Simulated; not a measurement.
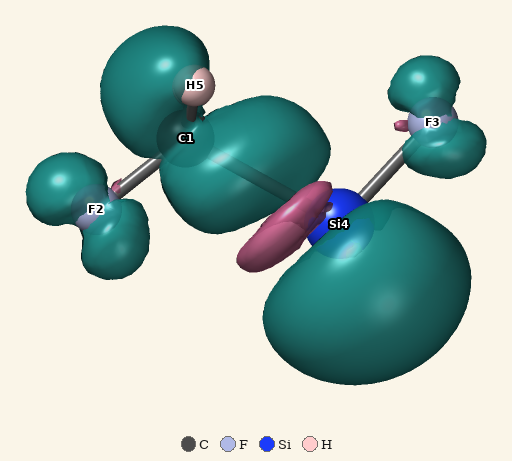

Figure. CH$_{2}$F$_{2}$Si (charge +1, doublet). Isosurfaces of the spin density at +0.015 (teal) and −0.015 e/Å³ (pink), seen at a tilt.

Geometry: PBE0-D3(BJ)/def2-SVP.

Theory: isolated molecule in a Gaussian basis; Kohn-Sham density functional theory, functional PBE0.

```yaml
atoms:
  - { symbol: C, position_ang: [-1.1254, 0.5200, -0.1583] }
  - { symbol: F, position_ang: [-2.3746, 0.7882, 0.1362] }
  - { symbol: F, position_ang: [1.2105, -0.9169, 0.6304] }
  - { symbol: Si, position_ang: [-0.2670, -0.7376, 1.1756] }
  - { symbol: H, position_ang: [-0.4493, 1.3963, -0.0826] }
  - { symbol: H, position_ang: [-1.0007, -0.0568, -1.0978] }
```

Which atoms carry the spin?

The unpaired spin (1 electron) lies mostly on Si4 (about 0.5), C1 (about 0.3) and F2 (about 0.1), in electrons by Hirshfeld's partition.

The run behind this (6 atoms in its input) took 25 s of wall time on one thread of AMD EPYC (Zen 3). Command: `dft run input.yaml --threads 1 --pin off --max-ram 2610MiB --events-out events.jsonl --progress --plain --runs-dir runs`. The host was shared, and the program was a development build.
